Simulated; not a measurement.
# ZnHI: relaxing a made-up structure

This structure for ZnHI is made up. Its elements were placed in a known structure type with a cell scaled to their sizes. What cell does the guess relax to, and how far off was it?

Calculated with an electronic-structure code; DFT, PBE, plane-wave PAW, files of the set soft_1, scalar-relativistic, no spin, cell and ions relaxed at zero pressure; PAW set soft_1, in the first sound run; inputs show where later runs differ.

### 1. Set-up

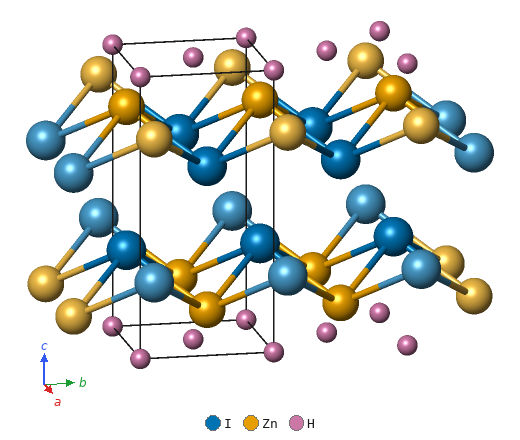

Start, viewed slightly off an axis; iodine blue, zinc orange, hydrogen pink. 1×2×1 cells are drawn. Some periodic images of atoms are drawn too.

### 2. Relaxing cell and atoms

The guess takes its coordinates from another compound and its volume from a rule, so the cell and any free coordinates are relaxed together.

File input.yaml:

```yaml
crystal:
  lattice:
    - [3.993, 0.0, 0.0]
    - [0.0, 3.993, 0.0]
    - [0.0, 0.0, 8.507]
  atoms:
    - { symbol: I, position: [0.5, 0.0, 0.3282] }
    - { symbol: I, position: [0.0, 0.5, 0.6718] }
    - { symbol: Zn, position: [0.5, 0.0, 0.8372] }
    - { symbol: Zn, position: [0.0, 0.5, 0.1628] }
    - { symbol: H, position: [0.5, 0.5, 0.0] }
    - { symbol: H, position: [0.0, 0.0, 0.0] }
kpoints:
  mp_grid: { grid: [7, 7, 3] }
scf:
  occupations: { method: fermi_dirac, width: 0.05 }
hamiltonian:
  xc: pbe
  pseudopotentials: { kind: paw, paw: { folder: soft_1 } }
relax:
  f_tol: 0.015
  max_steps: 70
  cell: {}
output:
  forces: true
  stress: true
```

The run is started by

```sh
$ dft run input.yaml --threads 4 --pin off --max-ram 10240MiB --backend cpu --events-out ev --progress --plain --runs-dir out
```

Numbers of over 12 decimals in the logs are rounded to 6 here.

What it wrote:

```text
Engine: dft, aarch64-unknown-linux-gnu
Pseudopotentials: kind: paw
Pseudopotential: I, paw, valence charge 17, recommended cutoff 420 eV (normal), soft_1/I.paw
Pseudopotential: Zn, paw, valence charge 12, recommended cutoff 420 eV (normal), soft_1/Zn.paw
Pseudopotential: H, paw, valence charge 1, recommended cutoff 420 eV (normal), soft_1/H.paw
Functional definition: PBE
  parameter kappa = 0.804
  parameter beta = 0.066725
  exchange = pbe_x(kappa = kappa, mu = beta*pi^2/3)
  correlation = pbe_c(beta = beta)
Crystal: 6 atoms, lattice volume = 135.636 Å³
Basis set: ecut = 420 eV, 2637 PW (Γ), exchange–correlation on 54×54×120 points (8 copies of the dense FFT grid, shifted against one another)
Bands: 36, of which v1, the nominal top of the filled ones, is band 30 counted from 1 (29 counted from 0)
Symmetry: 16 space group operations
Space group: P4/nmm (ITA 129), of the structure as read, at distance tolerance 5.1e-5 Å
k-points: 20 of 147
Non-local potential: I, projectors of the file, l = 0: 2, l = 1: 2, l = 2: 2, l = 3: 1
Non-local potential: Zn, projectors of the file, l = 0: 2, l = 1: 2, l = 2: 3, l = 3: 1
Non-local potential: H, projectors of the file, l = 0: 2, l = 1: 1
PAW form: soft (Blöchl's): semilocal exchange-correlation on the pseudo side does not see the compensation charge
PAW one-centre angular grid: I, 590 points (default); XC on 64 Gauss nodes
PAW one-centre angular grid: Zn, 590 points (default); XC on 64 Gauss nodes
PAW one-centre angular grid: H, 110 points (default); XC on 64 Gauss nodes
Initial density: superposition of atomic densities (chi_scale 0.1, normalization cell), built separately for each of the 3 bonded fragments (scf.initial_density.interfragment_charge_transfer: auto; true builds it for the cell as a whole; a typed value also counts as a typed key of the start: scf.initial_density.chi_scale says what that changes, if anything)
Initial wavefunctions: pseudopotential atomic-orbital guess
Functional: x = pbe(κ = 0.804, μ = 0.219515), c = pbe(β = 0.066725)
SCF iter   1: F=—  HF=-21701.175298 eV  |F-HF|=—  |Δ(HF+E_count)|=         —  Δρ=9.62e-2  dr2=5.06e1  ethr=3.10e-3  ⟨swp⟩=8.4  Hψ=3439  notcnv=0
preconditioner: auto → Kerker (q_TF=auto, 2.382 Å⁻¹)  [metal: Δε(μ)=0.029 eV  Ē_g=10.402 eV  σ=0.050 eV  W_gap=0.14  n_scr=38 (ndim 8)  ℏωp=20.2 eV  f_vac=0.000  D(μ)=4.63/eV (n_scr^D=38)]
SCF iter   2: F=—  HF=-21695.407603 eV  |F-HF|=—  |Δ(HF+E_count)|=    5.77e0  Δρ=3.63e-2  dr2=1.65e1  ethr=3.10e-3  ⟨swp⟩=3.5  Hψ=1499  notcnv=0  defer=8
SCF iter   3: F=—  HF=-21693.729862 eV  |F-HF|=—  |Δ(HF+E_count)|=    1.68e0  Δρ=2.87e-2  dr2=1.47e0  ethr=3.10e-3  ⟨swp⟩=3.9  Hψ=1452  notcnv=0  defer=13
SCF iter   4: F=—  HF=-21693.434457 eV  |F-HF|=—  |Δ(HF+E_count)|=   2.95e-1  Δρ=1.44e-2  dr2=7.23e-1  ethr=2.46e-3  ⟨swp⟩=2.0  Hψ=1341  notcnv=0  defer=20
SCF iter   5: F=—  HF=-21693.379965 eV  |F-HF|=—  |Δ(HF+E_count)|=   5.45e-2  Δρ=7.35e-3  dr2=4.33e-1  ethr=1.20e-3  ⟨swp⟩=3.2  Hψ=1271  notcnv=0  defer=20
SCF iter   6: F=—  HF=-21693.330381 eV  |F-HF|=—  |Δ(HF+E_count)|=   4.96e-2  Δρ=2.42e-3  dr2=4.03e-2  ethr=7.22e-4  ⟨swp⟩=2.9  Hψ=897  notcnv=0  defer=20
SCF iter   7: F=—  HF=-21693.331167 eV  |F-HF|=—  |Δ(HF+E_count)|=   7.86e-4  Δρ=1.28e-3  dr2=5.74e-3  ethr=6.71e-5  ⟨swp⟩=2.3  Hψ=998  notcnv=0  defer=20
SCF iter   8: F=—  HF=-21693.331556 eV  |F-HF|=—  |Δ(HF+E_count)|=   3.89e-4  Δρ=3.50e-4  dr2=1.85e-4  ethr=9.57e-6  ⟨swp⟩=2.0  Hψ=864  notcnv=0  defer=20
SCF iter   9: F=—  HF=-21693.331698 eV  |F-HF|=—  |Δ(HF+E_count)|=   1.42e-4  Δρ=2.43e-4  dr2=8.60e-5  ethr=3.08e-7  ⟨swp⟩=2.9  Hψ=1435  notcnv=0  defer=20
SCF iter  10: F=—  HF=-21693.331692 eV  |F-HF|=—  |Δ(HF+E_count)|=   6.32e-6  Δρ=3.26e-5  dr2=5.25e-6  ethr=1.43e-7  ⟨swp⟩=3.0  Hψ=1332  notcnv=0  defer=20
SCF iter  11: F=—  HF=-21693.331691 eV  |F-HF|=—  |Δ(HF+E_count)|=   4.32e-7  Δρ=1.48e-5  dr2=6.44e-7  ethr=8.75e-9  ⟨swp⟩=2.9  Hψ=1044  notcnv=0  defer=20
SCF iter  12: F=—  HF=-21693.331691 eV  |F-HF|=—  |Δ(HF+E_count)|=   7.67e-8  Δρ=9.95e-6  dr2=1.09e-7  ethr=1.07e-9  ⟨swp⟩=2.0  Hψ=1057  notcnv=0  defer=20
SCF iter  13: F=-21693.331691 eV  HF=-21693.331691 eV  |F-HF|=1.83e-8  |Δ(HF+E_count)|=   1.82e-8  Δρ=2.95e-6  dr2=1.13e-8  ethr=1.67e-10  ⟨swp⟩=4.1  Hψ=2375  notcnv=0
SCF 1 converged in 13 iterations: F = -21693.331691 eV  dr2 = 1.13e-8
  greatest PAW one-centre occupation: 0.999 electrons in one spin orbital (limit 2), on the I atom at site 1 (counted from 0), in its partial waves of l = 2
relax step   1: F+E_penalty+E_count = -21693.33169135 eV  Δ(F+E_penalty+E_count) = +0.000e0 eV  max|allowed force component| = 6.335e-1 eV/Å  Δτ_max = 0.0000 Å  P = -5.721 GPa  Ω = 135.636 Å³  (13 SCF iters, dr2 threshold 1.00e-7 eV, accepted)
Crystal: 6 atoms, lattice volume = 122.654 Å³
Basis set: ecut = 420 eV, 2405 PW (Γ), exchange–correlation on 54×54×120 points (8 copies of the dense FFT grid, shifted against one another)
Initial density: handed on by an earlier stage of this run
Initial wavefunctions: those handed on with the density
SCF iter   1: F=—  HF=-21694.348003 eV  |F-HF|=—  |Δ(HF+E_count)|=         —  Δρ=2.48e-2  dr2=1.96e0  ethr=3.10e-3  ⟨swp⟩=8.7  Hψ=3357  notcnv=0
preconditioner: auto → Kerker (q_TF=auto, 2.422 Å⁻¹)  [metal: Δε(μ)=0.112 eV  Ē_g=9.764 eV  σ=0.050 eV  W_gap=0.43  n_scr=30 (ndim 8)  ℏωp=21.2 eV  f_vac=0.006  D(μ)=2.82/eV (n_scr^D=16)]
SCF iter   2: F=—  HF=-21694.140961 eV  |F-HF|=—  |Δ(HF+E_count)|=   2.07e-1  Δρ=9.60e-3  dr2=3.66e-1  ethr=3.10e-3  ⟨swp⟩=2.2  Hψ=958  notcnv=0  defer=21
SCF iter   3: F=—  HF=-21694.102112 eV  |F-HF|=—  |Δ(HF+E_count)|=   3.88e-2  Δρ=5.55e-3  dr2=6.29e-2  ethr=6.10e-4  ⟨swp⟩=2.8  Hψ=1190  notcnv=0  defer=21
SCF iter   4: F=—  HF=-21694.089838 eV  |F-HF|=—  |Δ(HF+E_count)|=   1.23e-2  Δρ=2.51e-3  dr2=1.99e-2  ethr=1.05e-4  ⟨swp⟩=2.0  Hψ=1205  notcnv=0  defer=21
SCF iter   5: F=—  HF=-21694.087826 eV  |F-HF|=—  |Δ(HF+E_count)|=   2.01e-3  Δρ=1.03e-3  dr2=4.76e-3  ethr=3.32e-5  ⟨swp⟩=2.9  Hψ=1287  notcnv=0  defer=22
SCF iter   6: F=—  HF=-21694.087356 eV  |F-HF|=—  |Δ(HF+E_count)|=   4.70e-4  Δρ=6.15e-4  dr2=9.24e-4  ethr=7.94e-6  ⟨swp⟩=2.0  Hψ=1013  notcnv=0  defer=22
SCF iter   7: F=—  HF=-21694.087342 eV  |F-HF|=—  |Δ(HF+E_count)|=   1.43e-5  Δρ=1.22e-4  dr2=6.28e-5  ethr=1.54e-6  ⟨swp⟩=2.0  Hψ=1053  notcnv=0  defer=22
SCF iter   8: F=—  HF=-21694.087345 eV  |F-HF|=—  |Δ(HF+E_count)|=   3.17e-6  Δρ=7.42e-5  dr2=3.56e-6  ethr=1.05e-7  ⟨swp⟩=2.0  Hψ=1099  notcnv=0  defer=22
[...]
SCF 3 converged in 7 iterations: F = -21694.496500 eV  dr2 = 5.67e-7
relax step   3: F+E_penalty+E_count = -21694.49650043 eV  Δ(F+E_penalty+E_count) = -4.092e-1 eV  max|allowed force component| = 2.851e-1 eV/Å  Δτ_max = 0.1939 Å  P = +0.464 GPa  Ω = 112.168 Å³  energy of the carried Pulay correction = +1.125e-2 eV  (7 SCF iters, dr2 threshold 6.00e-7 eV, accepted)
[... from here on, the SCF cycles and remarks between the steps are left out ...]
relax step   4: F+E_penalty+E_count = -21694.56643378 eV  Δ(F+E_penalty+E_count) = -6.993e-2 eV  max|allowed force component| = 7.882e-2 eV/Å  Δτ_max = 0.1535 Å  P = +1.391 GPa  Ω = 114.000 Å³  energy of the carried Pulay correction = +1.025e-2 eV  (8 SCF iters, dr2 threshold 6.00e-7 eV, accepted)
relax step   5: F+E_penalty+E_count = -21694.58553697 eV  Δ(F+E_penalty+E_count) = -1.910e-2 eV  max|allowed force component| = 2.114e-2 eV/Å  Δτ_max = 0.0493 Å  P = +0.093 GPa  Ω = 119.138 Å³  energy of the carried Pulay correction = +7.561e-3 eV  (9 SCF iters, dr2 threshold 6.00e-7 eV, accepted)
relax step   6: F+E_penalty+E_count = -21694.58890275 eV  Δ(F+E_penalty+E_count) = -3.366e-3 eV  max|allowed force component| = 4.328e-3 eV/Å  Δτ_max = 0.0350 Å  P = +0.025 GPa  Ω = 121.063 Å³  energy of the carried Pulay correction = +6.599e-3 eV  (6 SCF iters, dr2 threshold 6.00e-7 eV, accepted)
relax step   7: F+E_penalty+E_count = -21694.58913966 eV  Δ(F+E_penalty+E_count) = -2.369e-4 eV  max|allowed force component| = 3.178e-3 eV/Å  Δτ_max = 0.0263 Å  P = +0.006 GPa  Ω = 122.353 Å³  energy of the carried Pulay correction = +5.967e-3 eV  (8 SCF iters, dr2 threshold 3.94e-8 eV, accepted)
relax step   8: F+E_penalty+E_count = -21694.58896895 eV  Δ(F+E_penalty+E_count) = +1.707e-4 eV  max|allowed force component| = 2.234e-3 eV/Å  Δτ_max = 0.0110 Å  P = +0.006 GPa  Ω = 122.849 Å³  energy of the carried Pulay correction = +5.727e-3 eV  (9 SCF iters, accepted)
relax step   9: F+E_penalty+E_count = -21694.58702231 eV  Δ(F+E_penalty+E_count) = +1.947e-3 eV  max|allowed force component| = 2.915e-3 eV/Å  Δτ_max = 0.0000 Å  P = +0.018 GPa  Ω = 122.849 Å³  stress off target by 1.25e-1 GPa  SCF on the basis re-selected at this cell (its energy is not comparable with the rows above)  (8 SCF iters)
relax step  10: F+E_penalty+E_count = -21694.58707892 eV  Δ(F+E_penalty+E_count) = -5.661e-5 eV  max|allowed force component| = 3.783e-3 eV/Å  Δτ_max = 0.0193 Å  P = +0.010 GPa  Ω = 123.873 Å³  energy of the carried Pulay correction = -5.102e-4 eV  (7 SCF iters, dr2 threshold 3.91e-8 eV, accepted)
relax step  11: F+E_penalty+E_count = -21694.58671082 eV  Δ(F+E_penalty+E_count) = +3.681e-4 eV  max|allowed force component| = 2.125e-3 eV/Å  Δτ_max = 0.0272 Å  P = +0.017 GPa  Ω = 125.210 Å³  energy of the carried Pulay correction = -1.171e-3 eV  (9 SCF iters, accepted)
relax step  12: F+E_penalty+E_count = -21694.58647927 eV  Δ(F+E_penalty+E_count) = +2.316e-4 eV  max|allowed force component| = 8.039e-4 eV/Å  Δτ_max = 0.0093 Å  P = +0.001 GPa  Ω = 125.746 Å³  energy of the carried Pulay correction = -1.434e-3 eV  (9 SCF iters, accepted)
Basis set: ecut = 420 eV, 2453 PW (Γ), exchange–correlation on 48×48×144 points (8 copies of the dense FFT grid, shifted against one another)
iter 1 solved again at ethr=1.44e-6 eV; its pass at ethr=3.10e-3 eV (dr2=8.65e-4 eV) is discarded
SCF iter   1: F=—  HF=-21694.583465 eV  |F-HF|=—  |Δ(HF+E_count)|=         —  Δρ=3.17e-4  dr2=5.27e-6  ethr=1.44e-6  ⟨swp⟩=3.0  Hψ=5372  notcnv=0
preconditioner: auto → LDOS  [metal: Δε(μ)=0.046 eV  Ē_g=9.974 eV  σ=0.050 eV  W_gap=0.22  n_scr=26 (ndim 8)  ℏωp=20.9 eV  f_vac=0.146  D(μ)=2.71/eV (n_scr^D=18)  β→1.0]
SCF iter   2: F=—  HF=-21694.587912 eV  |F-HF|=—  |Δ(HF+E_count)|=   4.45e-3  Δρ=9.10e-5  dr2=6.18e-6  ethr=8.78e-9  ⟨swp⟩=3.1  Hψ=1616  notcnv=0
SCF iter   3: F=—  HF=-21694.587910 eV  |F-HF|=—  |Δ(HF+E_count)|=   2.03e-6  Δρ=9.37e-5  dr2=5.36e-6  ethr=8.78e-9  ⟨swp⟩=2.0  Hψ=1082  notcnv=0
SCF iter   4: F=—  HF=-21694.587910 eV  |F-HF|=—  |Δ(HF+E_count)|=   4.75e-7  Δρ=3.19e-5  dr2=6.59e-7  ethr=8.78e-9  ⟨swp⟩=2.0  Hψ=931  notcnv=0
SCF iter   5: F=—  HF=-21694.587910 eV  |F-HF|=—  |Δ(HF+E_count)|=   1.38e-7  Δρ=6.33e-6  dr2=2.45e-8  ethr=1.10e-9  ⟨swp⟩=2.0  Hψ=1057  notcnv=0
SCF iter   6: F=—  HF=-21694.587910 eV  |F-HF|=—  |Δ(HF+E_count)|=   6.95e-9  Δρ=6.74e-7  dr2=5.55e-10  ethr=4.08e-11  ⟨swp⟩=2.0  Hψ=1078  notcnv=0
SCF iter   7: F=-21694.587910 eV  HF=-21694.587910 eV  |F-HF|=2.18e-11  |Δ(HF+E_count)|=  1.16e-10  Δρ=9.31e-8  dr2=2.48e-11  ethr=1.00e-12  ⟨swp⟩=3.7  Hψ=3386  notcnv=0
SCF 13 converged in 7 iterations: F = -21694.587910 eV  dr2 = 2.48e-11
relax step  13: F+E_penalty+E_count = -21694.58790983 eV  Δ(F+E_penalty+E_count) = -1.431e-3 eV  max|allowed force component| = 8.429e-4 eV/Å  Δτ_max = 0.0000 Å  P = +0.001 GPa  Ω = 125.746 Å³  stress off target by 4.92e-3 GPa  SCF on the basis re-selected at this cell (its energy is not comparable with the rows above)  (7 SCF iters)
basis re-selected at this cell: Δ(F+E_penalty+E_count) = -1.431e-3 eV, ΔP = -0.000 GPa vs the last step (what re-selecting the basis moved, of the pressure what is left beyond the Pulay correction that the steps carried, after the strain that the cell walked since its last selection, with what the two solves' SCF thresholds leave and, on support functions, any second-order correction that the steps lacked; it is no measure of the basis error at this ecutwfc). The dense FFT grid was sized anew with the basis: this SCF ran on 24×24×72 points, the steps before it on 24×24×64, so part of this shift can come from that change (see relax.cell in the input reference). [rest of the remark cut]
SCF converged after 7 iterations
Free energy (F): -21694.587910 eV
Harris-Foulkes:  -21694.587910 eV  (|F-HF|=2.18e-11)
Internal energy: -21694.566677 eV  (E = F + TS)
E sigma→0 (E₀):  -21694.577293 eV
Entropy (-TS):   -0.021233 eV (-3.539 meV/atom)
Fermi energy:    6.263280 eV
--- Per-component energies (eV) ---
  E_band       = -752.391478
  E_kinetic    = 633.892484
  E_local      = -9486.163170  (includes V_loc(G=0)·N_el)
  E_nonlocal   = 1874.212914
  E_hartree    = 4032.667443
  E_xc         = -387.756864
  E_vxc        = -343.521562  (∫ρ·V_xc dr)
  E_paw        = -13363.024677  (= ΣΔE_a)
  E_vpaw       = -1496.139632  (= ΣTr[D̂ρ^β])
  E_aug_tail   = -0.007197  (compensation charges beyond the density's cutoff)
  E_ewald      = -4998.387609
  E_smearing   = -0.021233  (= −TS)
  E_closure    = 0.000000  (closes the sum)
  Σ components = -21694.587910   (vs F -21694.587910, Δ=0.00e0)
--- Forces (eV/Å), atoms counted from 1 ---
  atom   1  I      0.00000000     0.00000000     0.00039258
  atom   2  I      0.00000000     0.00000000    -0.00039258
  atom   3  Zn     0.00000000     0.00000000     0.00084294
  atom   4  Zn     0.00000000     0.00000000    -0.00084294
  atom   5  H      0.00000000     0.00000000     0.00000000
  atom   6  H      0.00000000     0.00000000     0.00000000
  max |Σ_I F_I| component: 1.08e-19 eV/Å
--- Stress (GPa, compression-positive) ---
       -0.001082       0.000000       0.000000
        0.000000      -0.001082       0.000000
        0.000000       0.000000       0.004924
  P = ⅓ Tr σ = 0.0009 GPa (0.009 kbar)
--- Relaxed structure (11 steps of the walk, 11 accepted, 2 SCFs on fresh bases) ---
  F+E_penalty+E_count = -21694.58790983 eV   max|allowed force component| = 8.429e-4 eV/Å   (the final SCF, on the basis selected at the relaxed cell)
  cell:  # Å, volume = 125.7459 Å³
    - [3.582794, 0, 0.0]
    - [0, 3.582794, 0.0]
    - [0.0, 0.0, 9.796031]
  atoms:
    - { symbol: I, position: [0.5, 0, 0.281940] }
    - { symbol: I, position: [0, 0.5, 0.718060] }
    - { symbol: Zn, position: [0.5, 0, 0.902000] }
    - { symbol: Zn, position: [0, 0.5, 0.098000] }
    - { symbol: H, position: [0.5, 0.5, 1.3594478868201142e-19] }
    - { symbol: H, position: [0, 0, 1.359447886820115e-19] }
```

The job ended after 18 s (4 threads of Arm Neoverse V2, shared host; peak memory 0.49 GiB; 66 s of CPU time).

The steps of the relaxation:

```csv
step,energy less that of the first step (eV),largest force component (eV/Å),pressure (GPa),volume (Å³)
1,0.0000,0.6335,-5.72,135.64
2,-0.7557,0.4794,-3.56,122.65
3,-1.1648,0.2851,0.46,112.17
4,-1.2347,0.0788,1.39,114.00
5,-1.2538,0.0211,0.09,119.14
6,-1.2572,0.0043,0.03,121.06
7,-1.2574,0.0032,0.01,122.35
8,-1.2573,0.0022,0.01,122.85
9*,-1.2553,0.0029,0.02,122.85
10,-1.2554,0.0038,0.01,123.87
11,-1.2550,0.0021,0.02,125.21
12,-1.2548,0.0008,0.00,125.75
13*,-1.2562,0.0008,0.00,125.75
```

Relaxation steps marked * repeat the geometry before them on a plane-wave basis chosen anew for their cell, so energy and pressure can jump there.

Forces are held to the 16 operations that the run works with; a distortion that breaks them can't arise in this run.

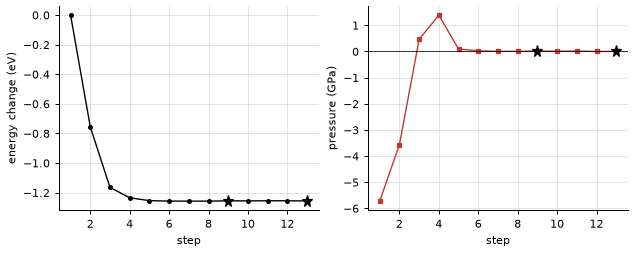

Energy and pressure along the relaxation. Stars mark steps on a basis chosen anew.

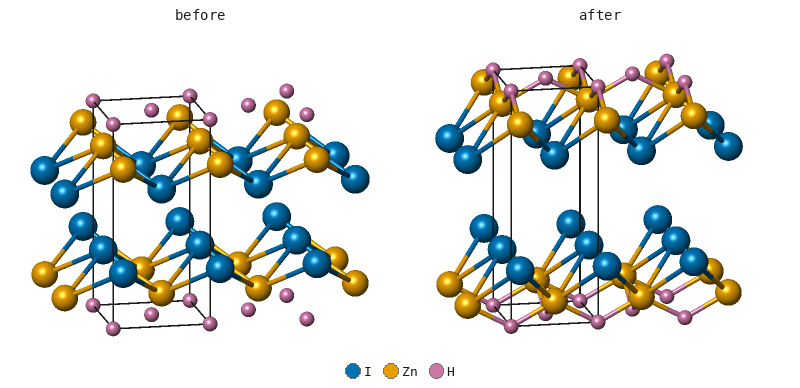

Before and after, at one scale.

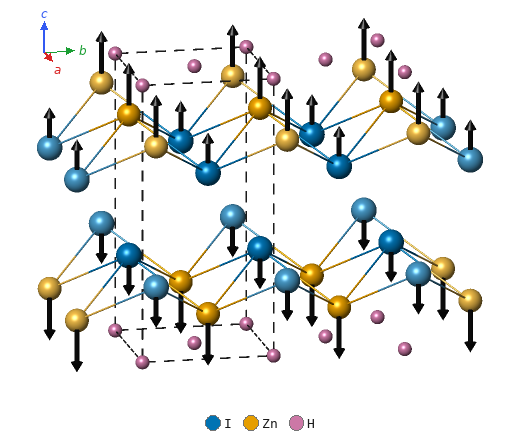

Displacements in the relaxation, exaggerated, measured against the changing cell; the longest in the cell stands for 0.63 Å. 1×2×1 cells are drawn. Some periodic images of atoms are drawn too.

```csv
cell as run,before,after,change
a (Å),3.993,3.583,-10.3 %
b (Å),3.993,3.583,-10.3 %
c (Å),8.507,9.796,+15.2 %
volume (Å³/atom),22.61,20.96,-7.3 %
```

The atoms that moved most (Å, as changes of fractional coordinates times the final cell):

```csv
atom,dx,dy,dz,length
Zn4,0.000,0.000,-0.635,0.635
Zn3,0.000,0.000,0.635,0.635
I1,0.000,0.000,-0.453,0.453
I2,0.000,0.000,0.453,0.453
```

The relaxed structure:

```cif
data_structure
_symmetry_space_group_name_H-M 'P 1'
_symmetry_Int_Tables_number 1
_cell_length_a 3.5828
_cell_length_b 3.5828
_cell_length_c 9.7960
_cell_angle_alpha 90.000
_cell_angle_beta 90.000
_cell_angle_gamma 90.000
_cell_volume 125.75
loop_
_atom_site_label
_atom_site_type_symbol
_atom_site_fract_x
_atom_site_fract_y
_atom_site_fract_z
_atom_site_occupancy
I1 I 0.50000 0.00000 0.28194 1
I2 I 0.00000 0.50000 0.71806 1
Zn3 Zn 0.50000 0.00000 0.90200 1
Zn4 Zn 0.00000 0.50000 0.09800 1
H5 H 0.50000 0.50000 0.00000 1
H6 H 0.00000 0.00000 0.00000 1
```

This step gave:

```
free energy             : -21694.5879 eV
energy at zero smearing : -21694.5773 eV
smearing term TS        : 0.02123 eV
Fermi energy            : 6.263 eV
electrons               : 60
symmetry operations     : 16
pressure                : 9.20e-4 GPa
```

Shortest distances by pair of elements, guess and relaxed (not always the same contact):

```csv
pair,guess (Å),relaxed (Å)
H–Zn,2.430,2.032
H–H,2.823,2.533
I–Zn,3.155,3.109
Zn–Zn,3.955,3.179
H–I,3.432,3.292
```

The relaxation ends with a largest force component of 8.4e-4 eV/Å and a pressure of 0.00 GPa.

[end of part 1 of 2]

[Logs are printed without paths, hosts, clocks, repeated set-up lines and the standing remarks that a program may print on its own settings, such as how far it seeks lower states.]

[Hosts, paths, dates, database ids (printed as entryN), source tags and the programs' standing remarks are cut or masked in the printed files.]
